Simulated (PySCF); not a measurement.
# Run report: ThH₂, frequency calculation

ThH₂, computed with RKS-based B3LYP, Th Stuttgart RSC 1997 with ECP60, H def2-TZVP; non-relativistic Hamiltonian with a scalar-relativistic core potential; density fitting (PySCF 2.14.0).

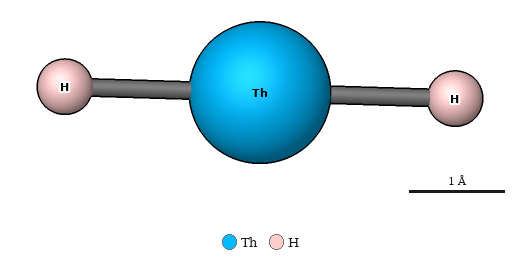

The input geometry (ball-and-stick view, seen at a tilt). Sticks mark near contacts. Bond lengths as drawn: H–Th 2.08 Å.

## Input
```python
from pyscf import gto, scf, dft
mol = gto.M(atom='''
Th     0.000000     0.000000     0.000000
H     -0.000000     0.000000     2.083585
H      0.000000     0.000000    -2.083585''',
    basis={'Th': 'Stuttgart RSC 1997', 'H': 'def2-TZVP'},
    ecp={'Th': 'Stuttgart RSC 1997'},
    charge=0, spin=0)
mf = dft.RKS(mol, xc='B3LYP')
mf.grids.atom_grid = (75, 302)
mf.grids.prune = None
aux = {'Th': 'AutoAux', 'H': 'def2-universal-JKFIT'}  # AutoAux: made from the orbital basis by basis_set_exchange (get_aux=1)
mf = mf.density_fit(auxbasis=aux)
mf.conv_tol = 1e-09
mf.diis_space = 10
mf.max_cycle = 60
mf.verbose = 4
mf.kernel()
```

The script is an equivalent of the set-up of the self-consistent field. The run itself was carried out by a driver, which started from the orbitals of the step before it where there was one and computed the further properties.

Hardware: 2 threads of Arm Neoverse V2, 112 GiB of memory available, shared host.

Launched with:
```bash
OMP_NUM_THREADS=2 python axn.py task.json out
```

## Output
```
init E= -408.773419256688
  HOMO = -0.175835214659475  LUMO = -0.0975813841552472  gap/eV = 2.12940
cycle= 1 E= -408.773419256687  delta_E= 8.53e-13  |g|= 8.08e-07  |ddm|= 5.89e-06
  HOMO = -0.175835078904045  LUMO = -0.0975812020561532  gap/eV = 2.12940
Extra cycle  E= -408.773419256687  delta_E= -4.55e-13  |g|= 1.18e-06  |ddm|= 7.48e-06
converged SCF energy = -408.773419256687
```

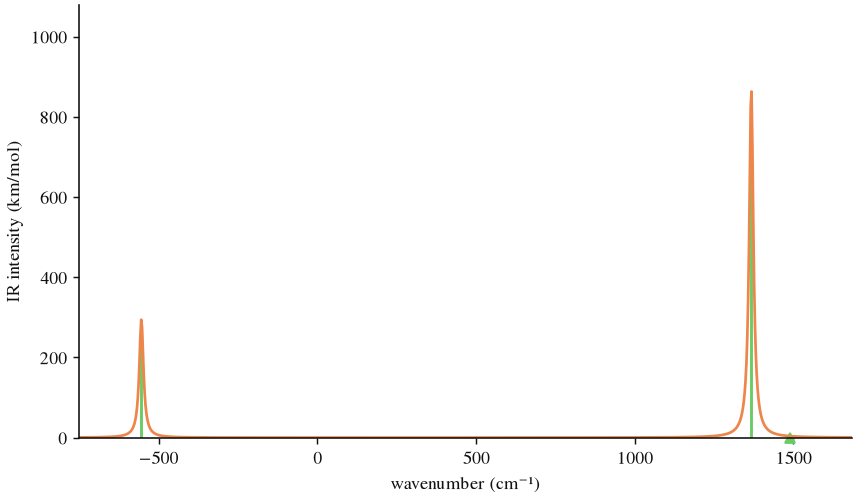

Harmonic infrared spectrum, unscaled: sticks (degenerate modes added up, dark ones marked on the axis) with a Lorentzian envelope of 16 cm⁻¹ full width, scaled to the tallest stick; imaginary modes are drawn at negative wavenumbers. 4 modes from 554i to 1489 cm⁻¹, 2 imaginary beyond 8i (554i, 554i cm⁻¹): not a minimum. The strongest line is at 1367 cm⁻¹ (863 km/mol). All modes, in cm⁻¹ (km/mol): 554i (146), 554i (146), 1367 (863), 1489 (0.0).

## Key numbers

| quantity | value |
| --- | --- |
| outcome | converged |
| total energy | −408.773419 hartree |
| HOMO | −4.78 eV |
| LUMO | −2.66 eV |
| zero-point energy | 0.006507 hartree |
| dipole moment | 0.00 D |
| wavenumbers, lowest and highest | 554i and 1489 cm⁻¹ |
| wall time | 21 s (CPU time 39 s) |
| peak memory | 1.3 GiB |
